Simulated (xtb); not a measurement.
**doublet [SiPH6]2+: levels of theory compared**

We compute a comparison of 3 runs (GFN2-xTB, GFN0-xTB, GFN1-xTB) of doublet [SiPH6]2+. 

The calculation is run with xtb 6.7.1.

1 further run of the same task is left out (set aside as unsound or not needed).

## (1) The system as given

[SiPH6]2+: 8 atoms, total charge +2, spin state doublet. SMILES of the parent species: `[SiH3][PH3+]`. Geometry: relaxed at GFN2-xTB. That shape belongs to the parent species and isn't relaxed for this state.

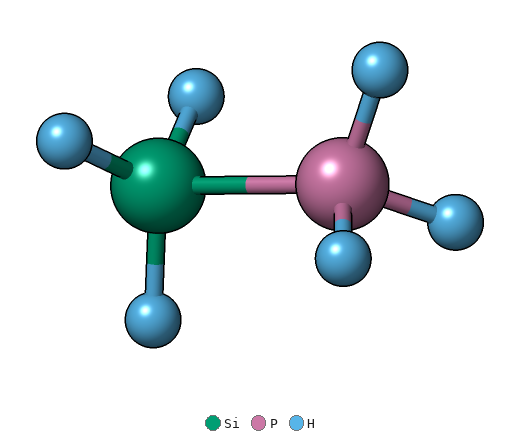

Viewed from a chosen angle; silicon teal, phosphorus pink, hydrogen blue.

## (2) Energy and forces at GFN2-xTB (run 1)

.CHRG reads:

```
2
```

.UHF reads:

```
1
```

mol.coord reads:

```
$coord
     -0.889985415654      1.070284185204     -2.078604250782  si
      0.689768932750     -0.837866769137      1.623652686278  p
     -0.178257865336     -0.826509515128     -3.952683443096  h
     -3.568842272662      1.254362407004     -1.441974416657  h
      0.558149508169      3.419761778690     -2.073010661453  h
      0.398297575287      0.432917357891      3.877018809066  h
      3.241031481823     -1.346033021310      1.735089835848  h
     -0.250161944378     -3.166916423215      2.310511440796  h
$end
```

Command:

```sh
xtb --gfn 2 --grad --parallel 1 -- mol.coord > out.txt 2> xtb.err
```

Log:

```text
* xtb version 6.7.1
[...]
          :  # basis functions                  26          :
[...]
          :  # electrons                        13          :
[...]
          :  Hamiltonian                  GFN2-xTB          :
[...]
          :  net charge                          2          :
          :  unpaired electrons                  1          :
[...]
   *** convergence criteria satisfied after 17 iterations ***
[...]
         ::                     SUMMARY                     ::
         :::::::::::::::::::::::::::::::::::::::::::::::::::::
         :: total energy              -6.134799653176 Eh    ::
         :: gradient norm              0.045542787778 Eh/a0 ::
         :: HOMO-LUMO gap              5.391946301620 eV    ::
         ::.................................................::
         :: SCC energy                -6.197845539948 Eh    ::
         :: -> isotropic ES            0.421243954015 Eh    ::
         :: -> anisotropic ES         -0.026706096728 Eh    ::
         :: -> anisotropic XC          0.004130105750 Eh    ::
         :: -> dispersion             -0.002249768243 Eh    ::
         :: repulsion energy           0.063045886772 Eh    ::
         :: add. restraining           0.000000000000 Eh    ::
         :: total charge               2.000000000748 e     ::
         :::::::::::::::::::::::::::::::::::::::::::::::::::::
[...]
         7        1.5244           -0.8425794             -22.9278 (HOMO)
         8                         -0.6444290             -17.5358 (LUMO)
[...]
     #   Z          covCN         q      C6AA      α(0)
     1  14 si       3.666     0.578    95.511    18.730
     2  15 p        3.841     0.400   143.660    21.531
     3   1 h        0.919     0.167     1.281     1.770
     4   1 h        0.919     0.167     1.282     1.771
     5   1 h        0.919     0.167     1.280     1.770
     6   1 h        0.977     0.173     1.241     1.741
     7   1 h        0.977     0.173     1.245     1.743
     8   1 h        0.977     0.174     1.238     1.739
[...]
molecular dipole:
                 x           y           z       tot (Debye)
 q only:       -0.186       0.219      -0.427
   full:       -0.204       0.241      -0.470       1.440
molecular quadrupole (traceless):
[...]
          | TOTAL ENERGY               -6.134799653176 Eh   |
          | GRADIENT NORM               0.045542787778 Eh/α |
          | HOMO-LUMO GAP               5.391946301620 eV   |
           -------------------------------------------------
[...]
```

Standard error:

```text
normal termination of xtb
```

It took 0.025 s on 1 thread of Intel Xeon 6975P-C (Granite Rapids), shared host.

## (3) Energy and gradient at GFN0-xTB (run 2)

coord reads:

```
$coord
     -0.889985415654      1.070284185204     -2.078604250782  si
      0.689768932750     -0.837866769137      1.623652686278  p
     -0.178257865336     -0.826509515128     -3.952683443096  h
     -3.568842272662      1.254362407004     -1.441974416657  h
      0.558149508169      3.419761778690     -2.073010661453  h
      0.398297575287      0.432917357891      3.877018809066  h
      3.241031481823     -1.346033021310      1.735089835848  h
     -0.250161944378     -3.166916423215      2.310511440796  h
$end
```

Command:

```sh
xtb coord --gfn 0 --json --chrg 2 -u 1 --grad | tee coord.out
```

Log:

```text
* xtb version 6.7.1
[...]
          :  # basis functions                  32          :
[...]
          :  # electrons                        13          :
[...]
 Zeroth order Hamiltonian       ...        0 min,  0.000 sec (  9.376%)
[...]
         ::                     SUMMARY                     ::
         :::::::::::::::::::::::::::::::::::::::::::::::::::::
         :: total energy              -3.879290379024 Eh    ::
         :: gradient norm              0.051125302846 Eh/a0 ::
         :: HOMO-LUMO gap              4.571658886986 eV    ::
         ::.................................................::
         :: H0 energy                 -6.912550590845 Eh    ::
         :: repulsion energy           0.076593685670 Eh    ::
         :: electrostat energy         2.957519338953 Eh    ::
         :: -> Gsolv                   0.000000000000 Eh    ::
         ::    -> Gsasa                0.000000000000 Eh    ::
         ::    -> Gshift               0.000000000000 Eh    ::
         :: dispersion energy         -0.000852812803 Eh    ::
         :: short-range corr.          0.000000000000 Eh    ::
         :: add. restraining           0.000000000000 Eh    ::
         :: total charge               2.000000000000 e     ::
         :::::::::::::::::::::::::::::::::::::::::::::::::::::
[...]
         7        1.0000           -0.4355263             -11.8513 (HOMO)
         8                         -0.2675210              -7.2796 (LUMO)
[...]
     #   Z          covCN         q      C6AA      α(0)
     1  14 si       3.666     0.489   137.936    21.724
     2  15 p        3.841     0.140   157.694    22.501
     3   1 h        0.919     0.199     1.106     1.645
     4   1 h        0.919     0.199     1.105     1.644
     5   1 h        0.919     0.198     1.107     1.646
     6   1 h        0.977     0.259     0.843     1.435
     7   1 h        0.977     0.258     0.844     1.436
     8   1 h        0.977     0.259     0.841     1.433
[...]
          | TOTAL ENERGY               -3.879290379024 Eh   |
          | GRADIENT NORM               0.051125302846 Eh/α |
          | HOMO-LUMO GAP               4.571658886986 eV   |
           -------------------------------------------------
[...]
```

Standard error:

```text
normal termination of xtb
```

Run time: 0.021 s. Hardware: 1 thread of Intel Xeon 6975P-C (Granite Rapids), shared host.

## (4) Energy and gradient at GFN1-xTB (run 3)

.CHRG is that of step 2.

.UHF is that of step 2.

mol.xyz reads:

```xyz
8
start
Si    -0.47096000     0.56637000    -1.09995000
P      0.36501000    -0.44338000     0.85920000
H     -0.09433000    -0.43737000    -2.09167000
H     -1.88855000     0.66378000    -0.76306000
H      0.29536000     1.80966000    -1.09699000
H      0.21077000     0.22909000     2.05163000
H      1.71508000    -0.71229000     0.91817000
H     -0.13238000    -1.67586000     1.22267000
```

Command:

```sh
xtb mol.xyz --json --gfn 1 --grad > mol.out 2> xtb.err
```

Log:

```text
* xtb version 6.7.1
[...]
          :  # basis functions                  32          :
[...]
          :  # electrons                        13          :
[...]
          :  Hamiltonian                  GFN1-xTB          :
[...]
          :  net charge                          2          :
          :  unpaired electrons                  1          :
[...]
   *** convergence criteria satisfied after 18 iterations ***
[...]
         ::                     SUMMARY                     ::
         :::::::::::::::::::::::::::::::::::::::::::::::::::::
         :: total energy              -6.500851146253 Eh    ::
         :: gradient norm              0.032937271287 Eh/a0 ::
         :: HOMO-LUMO gap              6.069897267903 eV    ::
         ::.................................................::
         :: SCC energy                -6.561011736997 Eh    ::
         :: -> electrostatic           0.396654072441 Eh    ::
         :: repulsion energy           0.062373167479 Eh    ::
         :: dispersion energy         -0.002212576735 Eh    ::
         :: halogen bond corr.         0.000000000000 Eh    ::
         :: add. restraining           0.000000000000 Eh    ::
         :: total charge               2.000000000001 e     ::
         :::::::::::::::::::::::::::::::::::::::::::::::::::::
[...]
         7        1.5593           -0.8890019             -24.1910 (HOMO)
         8                         -0.6659372             -18.1211 (LUMO)
[...]
     #   Z sym  total        # sym  WBO       # sym  WBO       # sym  WBO
 ---------------------------------------------------------------------------
     1  14 Si   2.957 --     2 P    0.793     4 H    0.661     3 H    0.661
                             5 H    0.661
     2  15 P    3.384 --     7 H    0.839     6 H    0.839     8 H    0.838
                             1 Si   0.793
     3   1 H    0.729 --     1 Si   0.661
     4   1 H    0.730 --     1 Si   0.661
     5   1 H    0.729 --     1 Si   0.661
     6   1 H    0.923 --     2 P    0.839
     7   1 H    0.923 --     2 P    0.839
     8   1 H    0.922 --     2 P    0.838
 ---------------------------------------------------------------------------
[...]
          | TOTAL ENERGY               -6.500851146253 Eh   |
          | GRADIENT NORM               0.032937271287 Eh/α |
          | HOMO-LUMO GAP               6.069897267903 eV   |
           -------------------------------------------------
[...]
```

Standard error:

```text
normal termination of xtb
```

Wall time 0.025 s (1 thread of Intel Xeon 6975P-C (Granite Rapids), shared host).

## (5) The series

```csv
run,level,energy (Eh),HOMO energy (eV),LUMO energy (eV),dispersion energy (kJ/mol),wall time
1,GFN2-xTB,-6.134800,-22.93,-17.54,-5.91,0.025 s
2,GFN0-xTB,-3.879290,-11.85,-7.28,-2.24,0.021 s
3,GFN1-xTB,-6.500851,-24.19,-18.12,-5.81,0.025 s
```

## (6) Results

| quantity | value |
| --- | --- |
| run 3: total energy | -6.50085 Eh |
| run 3: HOMO energy (partly filled) | -24.19 eV |
| run 3: LUMO energy | -18.12 eV |
| run 3: dispersion energy | -5.81 kJ/mol |
| run 3: largest force on an atom | 1.095 eV/Å |

In words: Force-field and semi-empirical energies have zeros of their own, so their totals don't compare. All runs together took 0.071 s, the longest 0.025 s.
